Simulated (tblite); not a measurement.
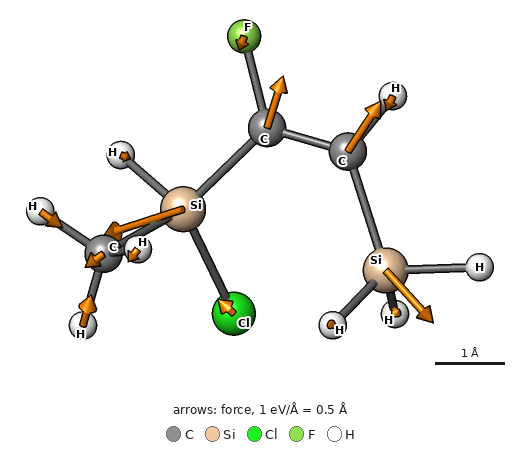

Starting geometry of C₃H₈ClFSi₂ with the computed forces as orange arrows. A ball-and-stick model, seen face on.

These are results of tblite 0.8.0, GFN2-xTB geometry optimisation, gas phase, not measurements. 

> Is this structure relaxed? If not, where do the atoms go?

It isn't relaxed: the largest force vector, on a Si atom, is 3.02 eV/Å. The final displacements have little in common with the starting forces (cosine between the two patterns 0.20). An H atom moves most after the best rigid fit: 0.88 Å. By element the largest moves are H 0.88 Å, F 0.31 Å, Cl 0.29 Å, Si 0.27 Å, C 0.16 Å. Among the contacts that change: Si–Si 3.280 → 3.732 Å, Cl–Si 3.246 → 3.674 Å, C–Si 1.812 → 1.902 Å, C–Si 1.821 → 1.879 Å. Among the angles between lasting bonds that change: C–Si–H 103.0° → 112.5°, Si–C–C 123.8° → 132.0°, Si–C–F 118.4° → 110.7°. Among other motions, groups turn about C–Si by about 35°, C–Si by about 35°. After 98 geometry steps the energy has fallen by 0.560 eV.

Timing: the GFN2-xTB geometry optimisation behind this (15 atoms in its input) took 2.4 s (wall time) on one thread of Intel Xeon at 2.5 GHz, with a peak memory of 0.18 GiB. The host was shared, so the time is rough.
